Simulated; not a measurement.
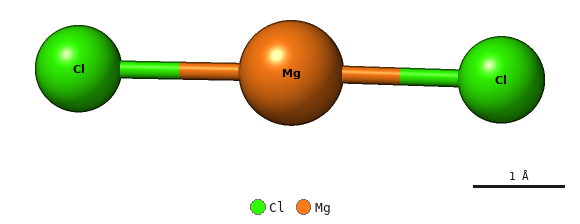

MgCl₂ (coarse preliminary run), before the relaxation. A ball-and-stick model, seen at a tilt.

The start comes from a force field.

All numbers below come from RKS PBE-D4/def2-SVP.

The input:
```yaml
crystal:
  periodic: [false, false, false]
  atoms:
    - {symbol: Cl, position_ang: [0.509300, 2.222400, 0.511500]}
    - {symbol: Mg, position_ang: [-0.011400, -0.009100, -0.004300]}
    - {symbol: Cl, position_ang: [-0.508900, -2.278100, -0.520400]}
basis:
  gaussian: {orbitals: def2-SVP}
hamiltonian: {xc: pbe, dispersion: d4}
relax: {f_tol: 0.03, max_steps: 200}
```

Q: Predict the outcome.

A: After 2 geometry steps the energy has fallen by 6.37 kcal/mol. The largest force component goes from 1.6 to 0.022 eV/Å. The atom that moves furthest after the best rigid fit is Cl3 (0.17 Å). Largest moves by element: Cl 0.17 Å, Mg 0.01 Å. Among the contacts that change: Mg2–Cl3 2.380 → 2.201 Å, Cl1–Mg2 2.349 → 2.201 Å.

The structure at the end:

```xyz
3

Cl    0.4724    2.0727    0.4764
Mg   -0.0079   -0.0203   -0.0053
Cl   -0.4755   -2.1171   -0.4843
```

After the run, drawn alike:

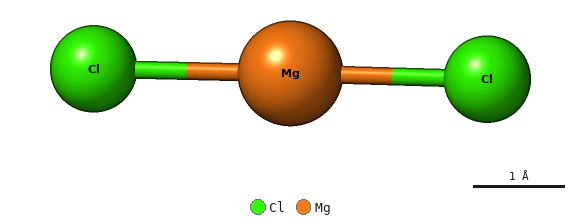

Timing: the run behind this (3 atoms in its input) took 2.2 s of wall time on 2 threads (processor not recorded). The program was a development build.
